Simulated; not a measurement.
# AlV: single-point calculation

System: AlV (4 atoms in the cell).
Method: DFT PBE, scalar-relativistic, plane waves, PAW, spin-polarised.

The structure was made by swapping elements on the sites of another compound; it need not be a known phase. It belongs to a series of runs on one base structure; here: nickel arsenide type (P6_3/mmc, No. 194). Figures and captions count atoms from 1; the log counts them from 0 in places.

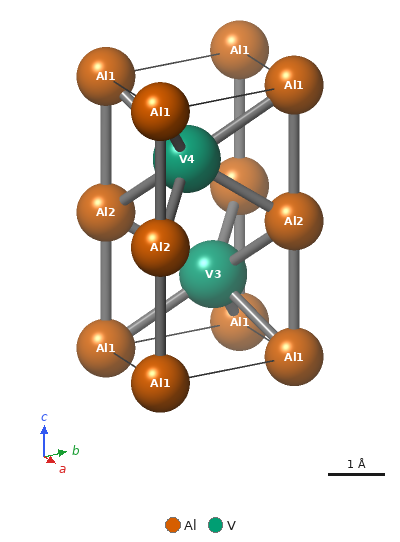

Figure 1. The structure as given in the input (ball-and-stick view of the cell of the calculation, seen slightly off an axis; atoms are numbered from 1 in the order of the input).

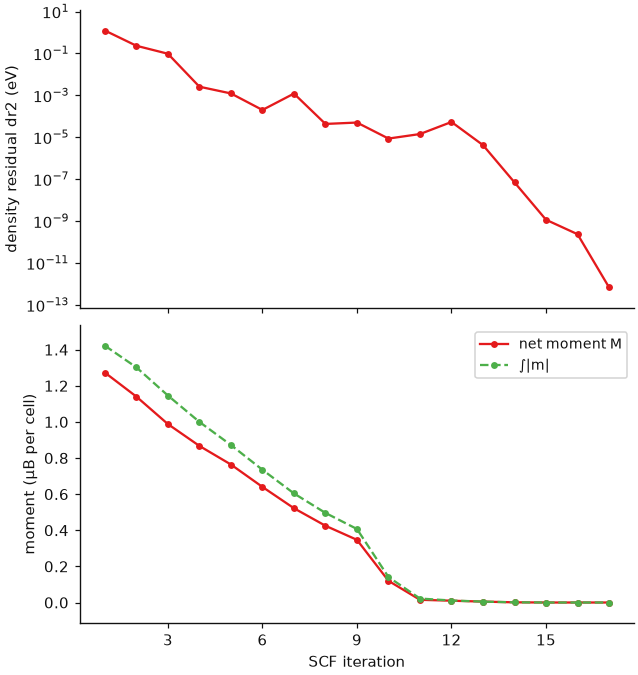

Figure 2. Convergence of the self-consistent field: density residual dr2 and magnetic moment against the SCF iteration. The residual falls unevenly and jumps up by a factor of two or more 2 times on the way down. The net moment goes from 1.3 to 0.0 μB per cell, and ∫|m| falls to zero.

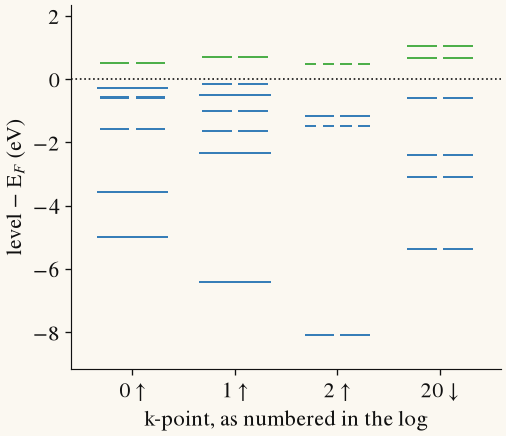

Figure 3. Kohn–Sham levels near the Fermi level (dotted) at the few k-points that the log prints; levels within 0.02 eV of each other stand side by side. The system is metallic on the full mesh.

These pictures come from the run below.

The input
```yaml
crystal:
  lattice:
    - [3.5190505489, 0.0, 0.0]
    - [-1.7595252744, 3.0475871725, 0.0]
    - [0.0, 0.0, 5.0272154914]
  atoms:
    - { symbol: Al, position: [0.0, 0.0, 0.0] }
    - { symbol: Al, position: [0.0, 0.0, 0.5] }
    - { symbol: V, position: [0.3333333333, 0.6666666667, 0.25], spin: 2.0 }
    - { symbol: V, position: [0.6666666667, 0.3333333333, 0.75], spin: 2.0 }
basis:
  ecutwfc: 420
kpoints:
  mp_grid: { grid: [6, 6, 4] }
hamiltonian:
  xc: pbe
scf:
  occupations: { method: gaussian, width: 0.1 }
  lower_state_search: "off"
output:
  forces: true
  stress: true
  eigenvalues: true
  populations: true
magnetization:
  spin_polarized: true
```

Launched with:
```bash
dft run input.yaml --threads 1 --pin off --max-ram 2560MiB --backend cpu --events-out ev --progress --plain --runs-dir out
```

Output
```
Engine: dft, aarch64-unknown-linux-gnu
Pseudopotentials: kind: paw
Pseudopotential: Al, paw, valence charge 3, recommended cutoff 420 eV (normal), Al.paw
Pseudopotential: V, paw, valence charge 13, recommended cutoff 420 eV (normal), V.paw
Functional definition: PBE
  parameter kappa = 0.804
  parameter beta = 0.06672455060314922
  exchange = pbe_x(kappa = kappa, mu = beta*pi^2/3)
  correlation = pbe_c(beta = beta)
Crystal: 4 atoms, lattice volume = 53.915 Å³
Basis set: ecut = 420 eV, 1043 PW (Γ), exchange–correlation on 48×48×72 points (8 copies of the dense FFT grid, shifted against one another)
Bands: 22, of which v1, the nominal top of the filled ones, is band 16 counted from 1 (15 counted from 0)
Symmetry: 24 space group operations
Space group: P63/mmc (ITA 194), of the structure as read, at distance tolerance 3.8e-5 Å
Magnetic group: BNS 194.263 (UNI 1493), of the structure as read, at distance tolerance 3.8e-5 Å
k-points: 21 of 144
Non-local potential: Al, projectors of the file, l = 0: 2, l = 1: 2, l = 2: 1
Non-local potential: V, projectors of the file, l = 0: 3, l = 1: 2, l = 2: 3, l = 3: 1
PAW form: soft (Blöchl's): semilocal exchange-correlation on the pseudo side does not see the compensation charge
PAW one-centre angular grid: Al, 110 points (default); XC on 64 Gauss nodes
PAW one-centre angular grid: V, 590 points (default); XC on 64 Gauss nodes
Initial density: superposition of atomic densities (chi_scale 0.1, normalization cell)
Starting moments: Σ|m| = 4 μB on 2 of 4 sites
Initial wavefunctions: pseudopotential atomic-orbital guess
Functional: x = pbe(κ = 0.804, μ = 0.2195149727645171), c = pbe(β = 0.06672455060314922)
SCF iter   1: F=—  HF=-6896.348094 eV  |F-HF|=—  |Δ(HF+E_count)|=         —  Δρ=9.96e-2 (↑9.96e-2 ↓6.36e-2)  dr2=1.24e0  dr2_m=3.13e0  M=1.273 μB ∫|m|=1.422 μB  β_m=0.30  ethr=3.10e-3  ⟨swp⟩=5.4  Hψ=3965  notcnv=0
preconditioner: auto → Kerker (q_TF=auto, 2.501 Å⁻¹)  [metal: Δε(μ)=0.018 eV  Ē_g=4.878 eV  σ=0.100 eV  W_gap=0.10  n_scr=22 (ndim 8)  ℏωp=20.2 eV  f_vac=0.000  D(μ)=3.82/eV (n_scr^D=40)]
spin=Collinear: Kerker preconditioning applied to the charge; magnetization (m = ρ↑ − ρ↓) channel mixes plain (no charge-response kernel on spin).
SCF iter   2: F=—  HF=-6896.466268 eV  |F-HF|=—  |Δ(HF+E_count)|=   1.18e-1  Δρ=6.37e-2 (↑6.37e-2 ↓5.74e-2)  dr2=2.32e-1  dr2_m=1.73e0  M=1.140 μB ∫|m|=1.302 μB  β_m=0.30  ethr=3.10e-3  ⟨swp⟩=2.3  Hψ=1622  notcnv=0  defer=36
SCF iter   3: F=—  HF=-6896.637051 eV  |F-HF|=—  |Δ(HF+E_count)|=   1.71e-1  Δρ=4.89e-2 (↑4.48e-2 ↓4.89e-2)  dr2=9.65e-2  dr2_m=1.05e0  M=0.988 μB ∫|m|=1.146 μB  β_m=0.30  ethr=7.26e-4  ⟨swp⟩=2.0  Hψ=1241  notcnv=0  defer=36
SCF iter   4: F=—  HF=-6896.759209 eV  |F-HF|=—  |Δ(HF+E_count)|=   1.22e-1  Δρ=3.69e-2 (↑3.69e-2 ↓3.63e-2)  dr2=2.58e-3  dr2_m=6.60e-1  M=0.867 μB ∫|m|=1.000 μB  β_m=0.30  ethr=3.02e-4  ⟨swp⟩=2.1  Hψ=1441  notcnv=0  defer=36
SCF iter   5: F=—  HF=-6896.840150 eV  |F-HF|=—  |Δ(HF+E_count)|=   8.09e-2  Δρ=2.99e-2 (↑2.99e-2 ↓2.87e-2)  dr2=1.23e-3  dr2_m=4.24e-1  M=0.764 μB ∫|m|=0.872 μB  β_m=0.30  ethr=8.07e-6  ⟨swp⟩=2.5  Hψ=1659  notcnv=0  defer=36
SCF iter   6: F=—  HF=-6896.892953 eV  |F-HF|=—  |Δ(HF+E_count)|=   5.28e-2  Δρ=2.45e-2 (↑2.42e-2 ↓2.45e-2)  dr2=2.00e-4  dr2_m=2.94e-1  M=0.640 μB ∫|m|=0.735 μB  β_m=0.30  ethr=3.84e-6  ⟨swp⟩=2.0  Hψ=1758  notcnv=0  defer=34
SCF iter   7: F=—  HF=-6896.931722 eV  |F-HF|=—  |Δ(HF+E_count)|=   3.88e-2  Δρ=2.15e-2 (↑2.15e-2 ↓2.02e-2)  dr2=1.21e-3  dr2_m=2.14e-1  M=0.522 μB ∫|m|=0.604 μB  β_m=0.30  ethr=6.26e-7  ⟨swp⟩=2.3  Hψ=1658  notcnv=0  defer=34
SCF iter   8: F=—  HF=-6896.959856 eV  |F-HF|=—  |Δ(HF+E_count)|=   2.81e-2  Δρ=1.77e-2 (↑1.77e-2 ↓1.75e-2)  dr2=4.31e-5  dr2_m=1.53e-1  M=0.425 μB ∫|m|=0.496 μB  β_m=0.30  ethr=6.26e-7  ⟨swp⟩=2.3  Hψ=1577  notcnv=0  defer=34
Mixer restart at iter 8: flushing history
spin-set hold released at iteration 8 (site moments contracting): the magnetisation degrees of freedom join the quasi-Newton model from the next iteration; the mixer history was flushed
SCF iter   9: F=—  HF=-6896.980457 eV  |F-HF|=—  |Δ(HF+E_count)|=   2.06e-2  Δρ=1.49e-2 (↑1.49e-2 ↓1.48e-2)  dr2=5.02e-5  dr2_m=1.09e-1  M=0.347 μB ∫|m|=0.407 μB  β_m=0.41  ethr=1.35e-7  ⟨swp⟩=2.8  Hψ=1809  notcnv=0  defer=33
SCF iter  10: F=—  HF=-6897.023693 eV  |F-HF|=—  |Δ(HF+E_count)|=   4.32e-2  Δρ=4.61e-3 (↑4.57e-3 ↓4.61e-3)  dr2=8.64e-6  dr2_m=1.04e-2  M=0.120 μB ∫|m|=0.141 μB  β_m=0.67  ethr=1.35e-7  ⟨swp⟩=3.6  Hψ=2123  notcnv=0  defer=33
SCF iter  11: F=—  HF=-6897.028811 eV  |F-HF|=—  |Δ(HF+E_count)|=   5.12e-3  Δρ=4.20e-4 (↑4.20e-4 ↓3.57e-4)  dr2=1.42e-5  dr2_m=6.90e-5  M=0.015 μB ∫|m|=0.022 μB  β_m=0.83  ethr=2.70e-8  ⟨swp⟩=3.1  Hψ=2054  notcnv=0  defer=34
SCF iter  12: F=—  HF=-6897.028981 eV  |F-HF|=—  |Δ(HF+E_count)|=   1.71e-4  Δρ=3.86e-4 (↑1.32e-4 ↓3.86e-4)  dr2=5.35e-5  dr2_m=2.85e-5  M=0.010 μB ∫|m|=0.011 μB  β_m=0.76  ethr=2.70e-8  ⟨swp⟩=3.0  Hψ=1773  notcnv=0  defer=33
SCF iter  13: F=—  HF=-6897.028995 eV  |F-HF|=—  |Δ(HF+E_count)|=   1.40e-5  Δρ=1.68e-4 (↑1.68e-4 ↓9.24e-5)  dr2=4.20e-6  dr2_m=7.94e-6  M=0.005 μB ∫|m|=0.005 μB  β_m=0.72  ethr=2.70e-8  ⟨swp⟩=2.0  Hψ=1577  notcnv=0  defer=34
SCF iter  14: F=—  HF=-6897.029000 eV  |F-HF|=—  |Δ(HF+E_count)|=   4.46e-6  Δρ=1.83e-5 (↑1.83e-5 ↓1.62e-5)  dr2=6.98e-8  dr2_m=1.25e-7  M=0.001 μB ∫|m|=0.001 μB  β_m=0.86  ethr=3.13e-10  ⟨swp⟩=6.0  Hψ=3978  notcnv=0
iter 15 did not close the SCF: its close was put off for a magnetic moment that had not settled (scf_convergence_deferred on its scf_iter line)
SCF iter  15: F=-6897.029000 eV  HF=-6897.029000 eV  |F-HF|=5.80e-9  |Δ(HF+E_count)|=   3.80e-7  Δρ=3.56e-6 (↑2.68e-6 ↓3.56e-6)  dr2=1.15e-9  dr2_m=4.36e-9  M=0.000 μB ∫|m|=0.000 μB  β_m=0.92  ethr=2.18e-10  ⟨swp⟩=5.0  Hψ=3540  notcnv=0
iter 16 did not close the SCF: its close was put off for a magnetic moment that had not settled (scf_convergence_deferred on its scf_iter line)
SCF iter  16: F=-6897.029000 eV  HF=-6897.029000 eV  |F-HF|=7.64e-11  |Δ(HF+E_count)|=   8.95e-9  Δρ=1.14e-6 (↑5.86e-7 ↓1.14e-6)  dr2=2.35e-10  dr2_m=3.40e-10  M=-0.000 μB ∫|m|=0.000 μB  β_m=0.93  ethr=3.61e-12  ⟨swp⟩=1.0  Hψ=2674  notcnv=0
SCF iter  17: F=-6897.029000 eV  HF=-6897.029000 eV  |F-HF|=8.19e-12  |Δ(HF+E_count)|=  3.53e-10  Δρ=1.14e-7 (↑1.14e-7 ↓1.13e-7)  dr2=6.84e-13  dr2_m=5.90e-12  M=0.000 μB ∫|m|=0.000 μB  ethr=1.00e-12  ⟨swp⟩=1.0  Hψ=2316  notcnv=0
WARN: the starting moments were not kept: the SCF closed with an absolute magnetisation of 4.1e-6 μB, where they sum to 4 μB in size (2 sites). That is at most 0.1 of that sum. Measured as dr2_m measures the in/out step, that magnetisation stands 1.2e-12 eV from none, at or under the dr2_threshold of 1.0e-7 eV: it is no larger than a step whose dr2_m would equal this threshold. The system may hold no moment; this SCF shows only that its start led to no more than that. To try another start: raise the starting moments (crystal.atoms[].spin, magnetization.per_species, magnetization.initial_magnetization, or on a non-collinear deck that types none of these the spinor_matrix: blocks that start its atoms; where the total moment is fixed, keep their sum and leave initial_magnetization as it is; typed ones take the place of any that the run laid by itself, positive ones on a crystal's lanthanoids without a Hubbard term where scf.initial_density.shell_occupations: [] is typed) or, if the notice of its spin-set hold's release reads "site moments contracting" or "site moments show no strong build", lengthen the hold (scf.mixing.spin_hold: { on: { confirm: 4 } }). Each may lead to a state that holds a moment. A second SCF, from the converged charge density, with the starting moments and any scf.initial_density.shell_occupations laid on it anew, would have followed, and was not run: the deck does not ask for one (magnetization.retry_lost_moments is false, the default). To let it run, set magnetization.retry_lost_moments: true and run the deck again, where that key's refused combinations let it; where memory then withholds it, that run's warning says so.
SCF 1 converged in 17 iterations: F = -6897.029000 eV  dr2 = 6.84e-13
  greatest PAW one-centre occupation: 0.999 electrons in one spin orbital (limit 2), on the V atom at site 3 (counted from 0), in its partial waves of l = 0
SCF converged after 17 iterations
Magnetization: 0.0000 μB (16.0000 up, 16.0000 down)
Absolute magnetization: 0.0000 μB (∫|ρ↑−ρ↓|, with the PAW one-centre terms)
Spin contamination: 0.0000 ħ² per cell (⟨S²⟩ above its minimum at these occupations)
Per-site moments (μB) at R_I (Å): [(5.916326853758328e-7, 0.9854746352052461), (5.91632685442244e-7, 0.9854746352052461), (-2.906439288656409e-7, 0.9854746352052461), (-2.906439287689728e-7, 0.9854746352052461)]
Free energy (F): -6897.029000 eV
Harris-Foulkes:  -6897.029000 eV  (|F-HF|=8.19e-12)
Internal energy: -6897.014934 eV  (E = F + TS)
E sigma→0 (E₀):  -6897.021967 eV
Entropy (-TS):   -0.014066 eV (-3.516 meV/atom)
Fermi energy:    12.964592 eV
--- Per-component energies (eV) ---
  E_band       = -341.996871
  E_kinetic    = 731.530577
  E_local      = -2459.340666  (includes V_loc(G=0)·N_el)
  E_nonlocal   = -61.131187
  E_hartree    = 1125.692609
  E_xc         = -343.939552
  E_vxc        = -393.103467  (∫ρ·V_xc dr)
  E_paw        = -3166.452521  (= ΣΔE_a)
  E_vpaw       = -411.337853  (= ΣTr[D̂ρ^β])
  E_aug_tail   = 0.000516  (compensation charges beyond the density's cutoff)
  E_ewald      = -2723.374710
  E_smearing   = -0.014066  (= −TS)
  E_closure    = -0.000000  (closes the sum)
  Σ components = -6897.029000   (vs F -6897.029000, Δ=0.00e0)
--- Forces (eV/Å), atoms counted from 1 ---
  atom   1  Al     0.00000000     0.00000000     0.00000000
  atom   2  Al     0.00000000     0.00000000     0.00000000
  atom   3  V     -0.00000000     0.00000000     0.00000000
  atom   4  V     -0.00000000     0.00000000     0.00000000
  max |Σ_I F_I| component: 1.67e-16 eV/Å
--- Stress (GPa, compression-positive) ---
       27.445234      -0.000000       0.000000
       -0.000000      27.445234       0.000000
        0.000000       0.000000      34.583815
  P = ⅓ Tr σ = 29.8248 GPa (298.248 kbar)
--- Band table (eV; the first three rows and the last of 42) ---
  k-point 0 ↑: bands = ["-50.9652", "-50.9466", "-24.9298", "-24.8737", "-24.8737", "-24.8417", "-24.8417", "-24.7861", "3.3772", "7.9821", "9.4126", "11.3809", "11.3809", "12.3634", "12.3634", "12.4102", "12.4102", "12.6945", "13.4716", "13.4716", "15.5297", "20.3069"]
  k-point 1 ↑: bands = ["-50.9625", "-50.9493", "-24.9090", "-24.8690", "-24.8690", "-24.8464", "-24.8464", "-24.8074", "3.7671", "6.5564", "10.6181", "11.3265", "11.3265", "11.9537", "11.9537", "12.4759", "12.7966", "12.7966", "13.6686", "13.6686", "16.3909", "20.1504"]
  k-point 2 ↑: bands = ["-50.9559", "-50.9559", "-24.8585", "-24.8585", "-24.8577", "-24.8577", "-24.8577", "-24.8577", "4.8861", "4.8861", "11.4760", "11.4760", "11.4760", "11.4760", "11.7905", "11.7905", "13.4467", "13.4467", "13.4467", "13.4467", "18.5194", "18.5194"]
  k-point 20 ↓: bands = ["-50.9517", "-50.9517", "-24.9205", "-24.9205", "-24.8964", "-24.8964", "-24.8215", "-24.8215", "7.6035", "7.6035", "9.8741", "9.8741", "10.5634", "10.5634", "12.3577", "12.3577", "13.6358", "13.6358", "14.0186", "14.0186", "15.3715", "15.3715"]
--- Löwdin populations: 4 sites ---
  site symbol       q [e]    m [muB]
     0     Al      3.3065     0.0000
     1     Al      3.3065     0.0000
     2      V     12.5806    -0.0000
     3      V     12.5806    -0.0000
  spilling = 0.007055 (of n_electrons = 32.000000)
```

Key numbers

```csv
quantity,value
outcome,converged
space group (tolerance 0.01 Å),P6₃/mmc (194)
electrons treated,32
free energy,−6897.0290 eV
Fermi energy,12.965 eV
gap on the k-point mesh,none (metallic)
net moment of the cell,0.00 μB
integrated absolute moment,0.00 μB
pressure,29.82 GPa
largest force (length of the vector),under 0.001 eV/Å
hardware,"1 thread of Arm Neoverse N1, 24 GiB of memory available, shared host"
wall time,12 s
peak memory,0.32 GiB
```

The program warns: some starting moments were not kept. The cell is under a pressure of 30 GPa at this level, so it is not at its equilibrium volume.
